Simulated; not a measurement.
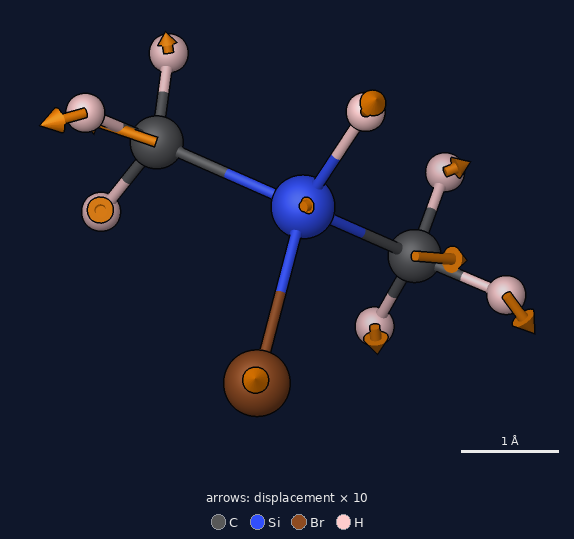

A relaxation of C$_{2}$H$_{7}$BrSi (coarse preliminary run). The starting structure is drawn; orange arrows show the displacements, 10 times their true length. The two geometries are superimposed by the best rigid fit.

Style: ball-and-stick. Shown from a free direction.

The start comes from a force field.

Method: RKS PBE-D4/def2-SVP.

Input
```yaml
crystal:
  periodic: [false, false, false]
  atoms:
    - {symbol: C, position_ang: [-0.863400, 1.232800, -0.129200]}
    - {symbol: Si, position_ang: [-0.445100, -0.513500, -0.133000]}
    - {symbol: C, position_ang: [1.266400, -0.769200, 0.421800]}
    - {symbol: Br, position_ang: [-0.559400, -1.288900, -2.202000]}
    - {symbol: H, position_ang: [-0.253300, 1.852300, -0.813100]}
    - {symbol: H, position_ang: [-0.842900, 1.721800, 0.862500]}
    - {symbol: H, position_ang: [-1.913100, 1.418600, -0.486000]}
    - {symbol: H, position_ang: [-1.333600, -1.252300, 0.734600]}
    - {symbol: H, position_ang: [2.014800, -0.223000, -0.162300]}
    - {symbol: H, position_ang: [1.438600, -0.404200, 1.481700]}
    - {symbol: H, position_ang: [1.556300, -1.831600, 0.445600]}
basis:
  gaussian: {orbitals: def2-SVP}
hamiltonian: {xc: pbe, dispersion: d4}
relax: {f_tol: 0.03, max_steps: 200}
```

Command:
```bash
dft run in.yaml --threads 4 --pin off --events-out ev --progress --plain --max-ram 10444MiB
```

Describe the change and its energy.

Answer. The atom that moves furthest after the best rigid fit is C1 (0.088 Å). Largest moves by element: C 0.088 Å, H 0.077 Å, Br 0.075 Å, Si 0.018 Å. Near-neighbour distances that change, for instance: C1–Si2 1.796 → 1.881 Å, Si2–C3 1.817 → 1.881 Å, Si2–H8 1.445 → 1.505 Å, Si2–Br4 2.212 → 2.263 Å. Among the angles between lasting bonds that change: Si2–C1–H6 115.3° → 110.1°, H5–C1–H7 103.1° → 108.3°, H9–C3–H10 103.5° → 108.4°. The energy falls by 5.65 kcal/mol in 4 accepted moves (5 points after the start). The largest force component goes from 2.2 to 0.0078 eV/Å. The line search rejected the trial step at point 3 of the run, counted from 0. Cost: 6.5 s on 4 threads of Intel Xeon @ 2.60GHz (shared host).
